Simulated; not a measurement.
Run report: TaNH4ClF3, molecular dynamics (part 1 of 3)

TaNH4ClF3, computed with RKS BHLYP-D4/def2-SVP.

It belongs to a series of runs on one base structure; here: dynamics from the highest image of the converged band.

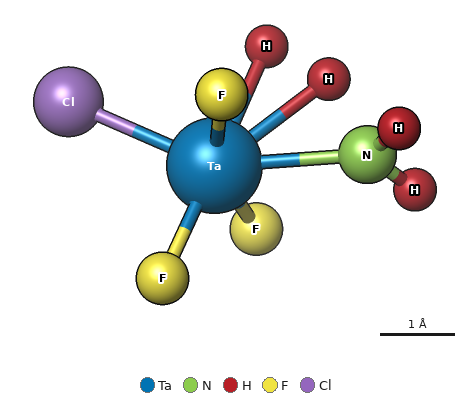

Fig. 1: The input geometry (ball-and-stick view, seen at a tilt). Sticks mark near contacts.

**Input**
```yaml
crystal:
  periodic: [false, false, false]
  atoms:
    - { symbol: Ta, position_ang: [0.092692, 0.194109, -0.110236] }
    - { symbol: "N", position_ang: [2.190189, 0.014414, -0.178755] }
    - { symbol: H, position_ang: [2.758107, -0.059333, 0.653405] }
    - { symbol: H, position_ang: [2.688466, -0.232878, -1.021959] }
    - { symbol: F, position_ang: [0.509863, 0.3892, 1.707818] }
    - { symbol: F, position_ang: [0.355626, 0.002868, -1.957317] }
    - { symbol: Cl, position_ang: [-1.804309, 1.525214, -0.172109] }
    - { symbol: F, position_ang: [-0.772033, -1.449727, 0.100347] }
    - { symbol: H, position_ang: [0.970601, 1.936475, -0.332415] }
    - { symbol: H, position_ang: [1.769399, 1.281059, -0.29458] }
basis:
  gaussian: { orbitals: def2-SVP }
hamiltonian:
  xc: { name: BHLYP }
  dispersion: d4
md:
  timestep: 0.5
  n_steps: 200
  ensemble: nve
  temperature: 300.0
  initial_velocities: maxwell_boltzmann
  seed: 4661
```

Launch command:
```bash
dft run input.yaml --threads 4 --pin off --max-ram 5120MiB --backend cpu --events-out ev --progress --plain --runs-dir out
```

**What the program printed**
```
Engine: dft, x86_64-unknown-linux-gnu
Functional definition: BHLYP
  parameter a = 0.5
  exchange = (1 - a)*b88_x + a*exact_x
  correlation = lyp_c
1320 factors; integrals over basis functions are off by at most 3.0e-4 eV
mean field evaluation 1: about -23758.3965 eV, gradient 7.0e1 eV
mean field evaluation 2: about -23741.6013 eV, gradient 1.2e2 eV
mean field evaluation 4: about -23767.4234 eV, gradient 3.6e0 eV
mean field evaluation 8: about -23767.5999 eV, gradient 1.1e-1 eV
mean field evaluation 16: about -23767.6000 eV, gradient 1.1e-4 eV
mean field -23767.59996730 eV, -873.4431885404 hartree, gradient 2.4e-5 eV, S^2 0.000000; 0 other end points of the search recorded, 0 dependent functions left out
the calculation of the forces begins
reference -23767.60017703 eV, -873.4431962478 hartree; 34, 34 occupied and 92, 92 virtual orbitals, 1320 factors
md step     0: t =     0.00 fs  T =   300.0 K  F+E_penalty+E_count = -23767.86887300 eV  E_kin = 0.310224 eV  conserved = -23767.55864900 eV  (30 SCF iters)
these checks for a lower state are left out or cut short: starts, cluster_reference, orbital_swaps, neighbouring_geometries, increment
1320 factors; integrals over basis functions are off by at most 3.0e-4 eV
mean field -23767.59865089 eV, -873.4431401632 hartree, gradient 2.5e-5 eV, S^2 0.000000; 0 other end points of the search recorded, 0 dependent functions left out
the calculation of the forces begins
reference -23767.59886068 eV, -873.4431478728 hartree; 34, 34 occupied and 92, 92 virtual orbitals, 1320 factors
md step     1: t =     0.50 fs  T =   298.7 K  F+E_penalty+E_count = -23767.86754315 eV  E_kin = 0.308903 eV  conserved = -23767.55864042 eV  (36 SCF iters, 3 dispersion substeps)
[... from here on the SCF iterations and repeated set-up lines of each step are left out, up to the last step ...]
md step     2: t =     1.00 fs  T =   295.0 K  F+E_penalty+E_count = -23767.86366046 eV  E_kin = 0.305046 eV  conserved = -23767.55861449 eV  (36 SCF iters, 3 dispersion substeps)
md step     3: t =     1.50 fs  T =   289.2 K  F+E_penalty+E_count = -23767.85762946 eV  E_kin = 0.299051 eV  conserved = -23767.55857866 eV  (37 SCF iters, 3 dispersion substeps)
md step     4: t =     2.00 fs  T =   281.9 K  F+E_penalty+E_count = -23767.85001892 eV  E_kin = 0.291479 eV  conserved = -23767.55853998 eV  (37 SCF iters, 3 dispersion substeps)
md step     5: t =     2.50 fs  T =   273.6 K  F+E_penalty+E_count = -23767.84144629 eV  E_kin = 0.282942 eV  conserved = -23767.55850411 eV  (36 SCF iters, 3 dispersion substeps)
md step     6: t =     3.00 fs  T =   265.0 K  F+E_penalty+E_count = -23767.83248868 eV  E_kin = 0.274015 eV  conserved = -23767.55847321 eV  (36 SCF iters, 3 dispersion substeps)
md step     7: t =     3.50 fs  T =   256.5 K  F+E_penalty+E_count = -23767.82365037 eV  E_kin = 0.265205 eV  conserved = -23767.55844577 eV  (36 SCF iters, 3 dispersion substeps)
md step     8: t =     4.00 fs  T =   248.5 K  F+E_penalty+E_count = -23767.81538390 eV  E_kin = 0.256965 eV  conserved = -23767.55841888 eV  (36 SCF iters, 3 dispersion substeps)
md step     9: t =     4.50 fs  T =   241.5 K  F+E_penalty+E_count = -23767.80813282 eV  E_kin = 0.249742 eV  conserved = -23767.55839065 eV  (36 SCF iters, 3 dispersion substeps)
md step    10: t =     5.00 fs  T =   236.0 K  F+E_penalty+E_count = -23767.80235946 eV  E_kin = 0.243997 eV  conserved = -23767.55836210 eV  (36 SCF iters, 3 dispersion substeps)
md step    11: t =     5.50 fs  T =   232.3 K  F+E_penalty+E_count = -23767.79853325 eV  E_kin = 0.240198 eV  conserved = -23767.55833553 eV  (36 SCF iters, 3 dispersion substeps)
md step    12: t =     6.00 fs  T =   230.9 K  F+E_penalty+E_count = -23767.79708722 eV  E_kin = 0.238772 eV  conserved = -23767.55831552 eV  (36 SCF iters, 3 dispersion substeps)
md step    13: t =     6.50 fs  T =   232.1 K  F+E_penalty+E_count = -23767.79835539 eV  E_kin = 0.240051 eV  conserved = -23767.55830425 eV  (36 SCF iters, 3 dispersion substeps)
md step    14: t =     7.00 fs  T =   236.2 K  F+E_penalty+E_count = -23767.80253047 eV  E_kin = 0.244228 eV  conserved = -23767.55830283 eV  (36 SCF iters, 3 dispersion substeps)
md step    15: t =     7.50 fs  T =   243.1 K  F+E_penalty+E_count = -23767.80965308 eV  E_kin = 0.251344 eV  conserved = -23767.55830909 eV  (36 SCF iters, 3 dispersion substeps)
md step    16: t =     8.00 fs  T =   252.7 K  F+E_penalty+E_count = -23767.81964557 eV  E_kin = 0.261326 eV  conserved = -23767.55831937 eV  (47 SCF iters, 3 dispersion substeps)
md step    17: t =     8.50 fs  T =   265.0 K  F+E_penalty+E_count = -23767.83237363 eV  E_kin = 0.274044 eV  conserved = -23767.55833002 eV  (36 SCF iters, 3 dispersion substeps)
md step    18: t =     9.00 fs  T =   279.8 K  F+E_penalty+E_count = -23767.84770871 eV  E_kin = 0.289370 eV  conserved = -23767.55833901 eV  (36 SCF iters, 3 dispersion substeps)
md step    19: t =     9.50 fs  T =   297.1 K  F+E_penalty+E_count = -23767.86556088 eV  E_kin = 0.307212 eV  conserved = -23767.55834844 eV  (36 SCF iters, 3 dispersion substeps)
md step    20: t =    10.00 fs  T =   316.7 K  F+E_penalty+E_count = -23767.88585767 eV  E_kin = 0.327495 eV  conserved = -23767.55836283 eV  (36 SCF iters, 3 dispersion substeps)
md step    21: t =    10.50 fs  T =   338.6 K  F+E_penalty+E_count = -23767.90848127 eV  E_kin = 0.350095 eV  conserved = -23767.55838675 eV  (36 SCF iters, 3 dispersion substeps)
md step    22: t =    11.00 fs  T =   362.4 K  F+E_penalty+E_count = -23767.93320543 eV  E_kin = 0.374786 eV  conserved = -23767.55841990 eV  (36 SCF iters, 3 dispersion substeps)
md step    23: t =    11.50 fs  T =   388.0 K  F+E_penalty+E_count = -23767.95969879 eV  E_kin = 0.401244 eV  conserved = -23767.55845435 eV  (36 SCF iters, 3 dispersion substeps)
md step    24: t =    12.00 fs  T =   415.0 K  F+E_penalty+E_count = -23767.98763517 eV  E_kin = 0.429158 eV  conserved = -23767.55847704 eV  (36 SCF iters, 3 dispersion substeps)
md step    25: t =    12.50 fs  T =   443.3 K  F+E_penalty+E_count = -23768.01687305 eV  E_kin = 0.458396 eV  conserved = -23767.55847709 eV  (36 SCF iters, 3 dispersion substeps)
md step    26: t =    13.00 fs  T =   473.0 K  F+E_penalty+E_count = -23768.04757992 eV  E_kin = 0.489121 eV  conserved = -23767.55845906 eV  (36 SCF iters, 3 dispersion substeps)
md step    27: t =    13.50 fs  T =   504.5 K  F+E_penalty+E_count = -23768.08014035 eV  E_kin = 0.521696 eV  conserved = -23767.55844406 eV  (36 SCF iters, 3 dispersion substeps)
md step    28: t =    14.00 fs  T =   538.0 K  F+E_penalty+E_count = -23768.11482569 eV  E_kin = 0.556368 eV  conserved = -23767.55845803 eV  (36 SCF iters, 3 dispersion substeps)
md step    29: t =    14.50 fs  T =   573.4 K  F+E_penalty+E_count = -23768.15141443 eV  E_kin = 0.592904 eV  conserved = -23767.55851012 eV  (36 SCF iters, 3 dispersion substeps)
md step    30: t =    15.00 fs  T =   609.7 K  F+E_penalty+E_count = -23768.18907301 eV  E_kin = 0.630491 eV  conserved = -23767.55858209 eV  (36 SCF iters, 3 dispersion substeps)
md step    31: t =    15.50 fs  T =   646.0 K  F+E_penalty+E_count = -23768.22664516 eV  E_kin = 0.668005 eV  conserved = -23767.55864031 eV  (36 SCF iters, 3 dispersion substeps)
md step    32: t =    16.00 fs  T =   681.3 K  F+E_penalty+E_count = -23768.26317398 eV  E_kin = 0.704516 eV  conserved = -23767.55865823 eV  (36 SCF iters, 3 dispersion substeps)
md step    33: t =    16.50 fs  T =   715.3 K  F+E_penalty+E_count = -23768.29830845 eV  E_kin = 0.739674 eV  conserved = -23767.55863466 eV  (36 SCF iters, 3 dispersion substeps)
md step    34: t =    17.00 fs  T =   748.2 K  F+E_penalty+E_count = -23768.33233987 eV  E_kin = 0.773749 eV  conserved = -23767.55859038 eV  (36 SCF iters, 3 dispersion substeps)
md step    35: t =    17.50 fs  T =   780.7 K  F+E_penalty+E_count = -23768.36588596 eV  E_kin = 0.807330 eV  conserved = -23767.55855620 eV  (36 SCF iters, 3 dispersion substeps)
md step    36: t =    18.00 fs  T =   813.1 K  F+E_penalty+E_count = -23768.39941617 eV  E_kin = 0.840859 eV  conserved = -23767.55855679 eV  (36 SCF iters, 3 dispersion substeps)
md step    37: t =    18.50 fs  T =   845.5 K  F+E_penalty+E_count = -23768.43286579 eV  E_kin = 0.874266 eV  conserved = -23767.55859992 eV  (36 SCF iters, 3 dispersion substeps)
md step    38: t =    19.00 fs  T =   877.0 K  F+E_penalty+E_count = -23768.46552233 eV  E_kin = 0.906852 eV  conserved = -23767.55867023 eV  (36 SCF iters, 3 dispersion substeps)
md step    39: t =    19.50 fs  T =   906.6 K  F+E_penalty+E_count = -23768.49626915 eV  E_kin = 0.937536 eV  conserved = -23767.55873310 eV  (36 SCF iters, 3 dispersion substeps)
md step    40: t =    20.00 fs  T =   933.6 K  F+E_penalty+E_count = -23768.52411922 eV  E_kin = 0.965368 eV  conserved = -23767.55875122 eV  (36 SCF iters, 3 dispersion substeps)
md step    41: t =    20.50 fs  T =   957.4 K  F+E_penalty+E_count = -23768.54877641 eV  E_kin = 0.990066 eV  conserved = -23767.55871035 eV  (36 SCF iters, 3 dispersion substeps)
md step    42: t =    21.00 fs  T =   978.8 K  F+E_penalty+E_count = -23768.57082358 eV  E_kin = 1.012182 eV  conserved = -23767.55864148 eV  (36 SCF iters, 3 dispersion substeps)
md step    43: t =    21.50 fs  T =   998.6 K  F+E_penalty+E_count = -23768.59125473 eV  E_kin = 1.032651 eV  conserved = -23767.55860352 eV  (47 SCF iters, 3 dispersion substeps)
md step    44: t =    22.00 fs  T =  1017.3 K  F+E_penalty+E_count = -23768.61059229 eV  E_kin = 1.051955 eV  conserved = -23767.55863762 eV  (36 SCF iters, 3 dispersion substeps)
md step    45: t =    22.50 fs  T =  1034.3 K  F+E_penalty+E_count = -23768.62829265 eV  E_kin = 1.069567 eV  conserved = -23767.55872600 eV  (36 SCF iters, 3 dispersion substeps)
md step    46: t =    23.00 fs  T =  1048.5 K  F+E_penalty+E_count = -23768.64301584 eV  E_kin = 1.084210 eV  conserved = -23767.55880574 eV  (36 SCF iters, 3 dispersion substeps)
md step    47: t =    23.50 fs  T =  1058.7 K  F+E_penalty+E_count = -23768.65356355 eV  E_kin = 1.094742 eV  conserved = -23767.55882191 eV  (36 SCF iters, 3 dispersion substeps)
md step    48: t =    24.00 fs  T =  1064.7 K  F+E_penalty+E_count = -23768.65970743 eV  E_kin = 1.100941 eV  conserved = -23767.55876641 eV  (36 SCF iters, 3 dispersion substeps)
md step    49: t =    24.50 fs  T =  1067.3 K  F+E_penalty+E_count = -23768.66231205 eV  E_kin = 1.103635 eV  conserved = -23767.55867675 eV  (36 SCF iters, 3 dispersion substeps)
md step    50: t =    25.00 fs  T =  1067.8 K  F+E_penalty+E_count = -23768.66276867 eV  E_kin = 1.104164 eV  conserved = -23767.55860461 eV  (36 SCF iters, 3 dispersion substeps)
md step    51: t =    25.50 fs  T =  1067.2 K  F+E_penalty+E_count = -23768.66219101 eV  E_kin = 1.103604 eV  conserved = -23767.55858723 eV  (36 SCF iters, 3 dispersion substeps)
md step    52: t =    26.00 fs  T =  1065.9 K  F+E_penalty+E_count = -23768.66083139 eV  E_kin = 1.102200 eV  conserved = -23767.55863145 eV  (36 SCF iters, 3 dispersion substeps)
md step    53: t =    26.50 fs  T =  1063.0 K  F+E_penalty+E_count = -23768.65797419 eV  E_kin = 1.099264 eV  conserved = -23767.55871067 eV  (36 SCF iters, 3 dispersion substeps)
md step    54: t =    27.00 fs  T =  1057.5 K  F+E_penalty+E_count = -23768.65235090 eV  E_kin = 1.093576 eV  conserved = -23767.55877512 eV  (36 SCF iters, 3 dispersion substeps)
md step    55: t =    27.50 fs  T =  1048.4 K  F+E_penalty+E_count = -23768.64291667 eV  E_kin = 1.084142 eV  conserved = -23767.55877490 eV  (36 SCF iters, 3 dispersion substeps)
md step    56: t =    28.00 fs  T =  1035.6 K  F+E_penalty+E_count = -23768.62961204 eV  E_kin = 1.070917 eV  conserved = -23767.55869549 eV  (36 SCF iters, 3 dispersion substeps)
md step    57: t =    28.50 fs  T =  1020.2 K  F+E_penalty+E_count = -23768.61359069 eV  E_kin = 1.055015 eV  conserved = -23767.55857548 eV  (36 SCF iters, 3 dispersion substeps)
md step    58: t =    29.00 fs  T =  1003.9 K  F+E_penalty+E_count = -23768.59663056 eV  E_kin = 1.038135 eV  conserved = -23767.55849527 eV  (36 SCF iters, 3 dispersion substeps)
md step    59: t =    29.50 fs  T =   987.8 K  F+E_penalty+E_count = -23768.57999808 eV  E_kin = 1.021502 eV  conserved = -23767.55849655 eV  (36 SCF iters, 3 dispersion substeps)
md step    60: t =    30.00 fs  T =   972.0 K  F+E_penalty+E_count = -23768.56371279 eV  E_kin = 1.005144 eV  conserved = -23767.55856833 eV  (36 SCF iters, 3 dispersion substeps)
md step    61: t =    30.50 fs  T =   955.6 K  F+E_penalty+E_count = -23768.54677008 eV  E_kin = 0.988130 eV  conserved = -23767.55864032 eV  (36 SCF iters, 3 dispersion substeps)
md step    62: t =    31.00 fs  T =   937.6 K  F+E_penalty+E_count = -23768.52818297 eV  E_kin = 0.969535 eV  conserved = -23767.55864814 eV  (36 SCF iters, 3 dispersion substeps)
md step    63: t =    31.50 fs  T =   918.1 K  F+E_penalty+E_count = -23768.50793978 eV  E_kin = 0.949362 eV  conserved = -23767.55857782 eV  (37 SCF iters, 3 dispersion substeps)
md step    64: t =    32.00 fs  T =   898.1 K  F+E_penalty+E_count = -23768.48721401 eV  E_kin = 0.928750 eV  conserved = -23767.55846448 eV  (37 SCF iters, 3 dispersion substeps)
md step    65: t =    32.50 fs  T =   879.5 K  F+E_penalty+E_count = -23768.46782619 eV  E_kin = 0.909463 eV  conserved = -23767.55836298 eV  (36 SCF iters, 3 dispersion substeps)
md step    66: t =    33.00 fs  T =   863.7 K  F+E_penalty+E_count = -23768.45140520 eV  E_kin = 0.893090 eV  conserved = -23767.55831504 eV  (37 SCF iters, 3 dispersion substeps)
md step    67: t =    33.50 fs  T =   851.4 K  F+E_penalty+E_count = -23768.43872917 eV  E_kin = 0.880397 eV  conserved = -23767.55833265 eV  (37 SCF iters, 3 dispersion substeps)
md step    68: t =    34.00 fs  T =   842.4 K  F+E_penalty+E_count = -23768.42952526 eV  E_kin = 0.871130 eV  conserved = -23767.55839506 eV  (37 SCF iters, 3 dispersion substeps)
md step    69: t =    34.50 fs  T =   835.9 K  F+E_penalty+E_count = -23768.42280095 eV  E_kin = 0.864346 eV  conserved = -23767.55845519 eV  (45 SCF iters, 3 dispersion substeps)
md step    70: t =    35.00 fs  T =   830.8 K  F+E_penalty+E_count = -23768.41757953 eV  E_kin = 0.859116 eV  conserved = -23767.55846323 eV  (38 SCF iters, 3 dispersion substeps)
md step    71: t =    35.50 fs  T =   827.1 K  F+E_penalty+E_count = -23768.41366391 eV  E_kin = 0.855262 eV  conserved = -23767.55840236 eV  (38 SCF iters, 3 dispersion substeps)
md step    72: t =    36.00 fs  T =   825.5 K  F+E_penalty+E_count = -23768.41190063 eV  E_kin = 0.853593 eV  conserved = -23767.55830807 eV  (37 SCF iters, 3 dispersion substeps)
md step    73: t =    36.50 fs  T =   827.2 K  F+E_penalty+E_count = -23768.41364512 eV  E_kin = 0.855395 eV  conserved = -23767.55825028 eV  (38 SCF iters, 3 dispersion substeps)
md step    74: t =    37.00 fs  T =   833.1 K  F+E_penalty+E_count = -23768.41973118 eV  E_kin = 0.861455 eV  conserved = -23767.55827640 eV  (38 SCF iters, 3 dispersion substeps)
md step    75: t =    37.50 fs  T =   842.7 K  F+E_penalty+E_count = -23768.42977821 eV  E_kin = 0.871409 eV  conserved = -23767.55836896 eV  (37 SCF iters, 3 dispersion substeps)
md step    76: t =    38.00 fs  T =   854.8 K  F+E_penalty+E_count = -23768.44244193 eV  E_kin = 0.883978 eV  conserved = -23767.55846362 eV  (37 SCF iters, 3 dispersion substeps)
md step    77: t =    38.50 fs  T =   868.3 K  F+E_penalty+E_count = -23768.45635592 eV  E_kin = 0.897850 eV  conserved = -23767.55850621 eV  (37 SCF iters, 3 dispersion substeps)
md step    78: t =    39.00 fs  T =   882.4 K  F+E_penalty+E_count = -23768.47094257 eV  E_kin = 0.912454 eV  conserved = -23767.55848829 eV  (36 SCF iters, 3 dispersion substeps)
md step    79: t =    39.50 fs  T =   897.5 K  F+E_penalty+E_count = -23768.48653322 eV  E_kin = 0.928090 eV  conserved = -23767.55844330 eV  (36 SCF iters, 3 dispersion substeps)
md step    80: t =    40.00 fs  T =   914.3 K  F+E_penalty+E_count = -23768.50385694 eV  E_kin = 0.945439 eV  conserved = -23767.55841744 eV  (36 SCF iters, 3 dispersion substeps)
md step    81: t =    40.50 fs  T =   933.1 K  F+E_penalty+E_count = -23768.52333533 eV  E_kin = 0.964895 eV  conserved = -23767.55844054 eV  (36 SCF iters, 3 dispersion substeps)
md step    82: t =    41.00 fs  T =   953.6 K  F+E_penalty+E_count = -23768.54460433 eV  E_kin = 0.986089 eV  conserved = -23767.55851540 eV  (35 SCF iters, 3 dispersion substeps)
md step    83: t =    41.50 fs  T =   974.6 K  F+E_penalty+E_count = -23768.56647019 eV  E_kin = 1.007855 eV  conserved = -23767.55861542 eV  (36 SCF iters, 3 dispersion substeps)
md step    84: t =    42.00 fs  T =   994.7 K  F+E_penalty+E_count = -23768.58732917 eV  E_kin = 1.028635 eV  conserved = -23767.55869442 eV  (36 SCF iters, 3 dispersion substeps)
md step    85: t =    42.50 fs  T =  1012.7 K  F+E_penalty+E_count = -23768.60588784 eV  E_kin = 1.047178 eV  conserved = -23767.55871007 eV  (36 SCF iters, 3 dispersion substeps)
md step    86: t =    43.00 fs  T =  1028.1 K  F+E_penalty+E_count = -23768.62180962 eV  E_kin = 1.063153 eV  conserved = -23767.55865651 eV  (36 SCF iters, 3 dispersion substeps)
md step    87: t =    43.50 fs  T =  1041.7 K  F+E_penalty+E_count = -23768.63580448 eV  E_kin = 1.077226 eV  conserved = -23767.55857868 eV  (36 SCF iters, 3 dispersion substeps)
md step    88: t =    44.00 fs  T =  1054.5 K  F+E_penalty+E_count = -23768.64894978 eV  E_kin = 1.090403 eV  conserved = -23767.55854728 eV  (36 SCF iters, 3 dispersion substeps)
md step    89: t =    44.50 fs  T =  1066.7 K  F+E_penalty+E_count = -23768.66164880 eV  E_kin = 1.103049 eV  conserved = -23767.55859971 eV  (36 SCF iters, 3 dispersion substeps)
md step    90: t =    45.00 fs  T =  1077.7 K  F+E_penalty+E_count = -23768.67308987 eV  E_kin = 1.114386 eV  conserved = -23767.55870367 eV  (36 SCF iters, 3 dispersion substeps)
md step    91: t =    45.50 fs  T =  1085.9 K  F+E_penalty+E_count = -23768.68171931 eV  E_kin = 1.122934 eV  conserved = -23767.55878572 eV  (36 SCF iters, 3 dispersion substeps)
md step    92: t =    46.00 fs  T =  1090.4 K  F+E_penalty+E_count = -23768.68632532 eV  E_kin = 1.127532 eV  conserved = -23767.55879363 eV  (36 SCF iters, 3 dispersion substeps)
md step    93: t =    46.50 fs  T =  1090.9 K  F+E_penalty+E_count = -23768.68683138 eV  E_kin = 1.128103 eV  conserved = -23767.55872840 eV  (36 SCF iters, 3 dispersion substeps)
md step    94: t =    47.00 fs  T =  1088.5 K  F+E_penalty+E_count = -23768.68427364 eV  E_kin = 1.125637 eV  conserved = -23767.55863642 eV  (49 SCF iters, 3 dispersion substeps)
md step    95: t =    47.50 fs  T =  1084.6 K  F+E_penalty+E_count = -23768.68010071 eV  E_kin = 1.121529 eV  conserved = -23767.55857203 eV  (35 SCF iters, 3 dispersion substeps)
md step    96: t =    48.00 fs  T =  1080.0 K  F+E_penalty+E_count = -23768.67532763 eV  E_kin = 1.116759 eV  conserved = -23767.55856879 eV  (35 SCF iters, 3 dispersion substeps)
md step    97: t =    48.50 fs  T =  1074.8 K  F+E_penalty+E_count = -23768.67000704 eV  E_kin = 1.111381 eV  conserved = -23767.55862565 eV  (36 SCF iters, 3 dispersion substeps)
md step    98: t =    49.00 fs  T =  1068.1 K  F+E_penalty+E_count = -23768.66324760 eV  E_kin = 1.104541 eV  conserved = -23767.55870696 eV  (35 SCF iters, 3 dispersion substeps)
md step    99: t =    49.50 fs  T =  1058.9 K  F+E_penalty+E_count = -23768.65377107 eV  E_kin = 1.095013 eV  conserved = -23767.55875797 eV  (36 SCF iters, 3 dispersion substeps)
md step   100: t =    50.00 fs  T =  1046.4 K  F+E_penalty+E_count = -23768.64076312 eV  E_kin = 1.082030 eV  conserved = -23767.55873354 eV  (35 SCF iters, 3 dispersion substeps)
md step   101: t =    50.50 fs  T =  1030.8 K  F+E_penalty+E_count = -23768.62455888 eV  E_kin = 1.065926 eV  conserved = -23767.55863318 eV  (36 SCF iters, 3 dispersion substeps)
md step   102: t =    51.00 fs  T =  1013.6 K  F+E_penalty+E_count = -23768.60664669 eV  E_kin = 1.048135 eV  conserved = -23767.55851169 eV  (37 SCF iters, 3 dispersion substeps)
md step   103: t =    51.50 fs  T =   996.4 K  F+E_penalty+E_count = -23768.58883855 eV  E_kin = 1.030392 eV  conserved = -23767.55844619 eV  (37 SCF iters, 3 dispersion substeps)
```

Timing: the BHLYP-D4/def2-SVP dynamics run behind this (10 atoms in its input) took 7 min of wall time on 4 threads of AMD EPYC 7R43 (Zen 3), with a peak memory of 0.35 GiB. The host was shared, so the time is rough. The program was a development build.
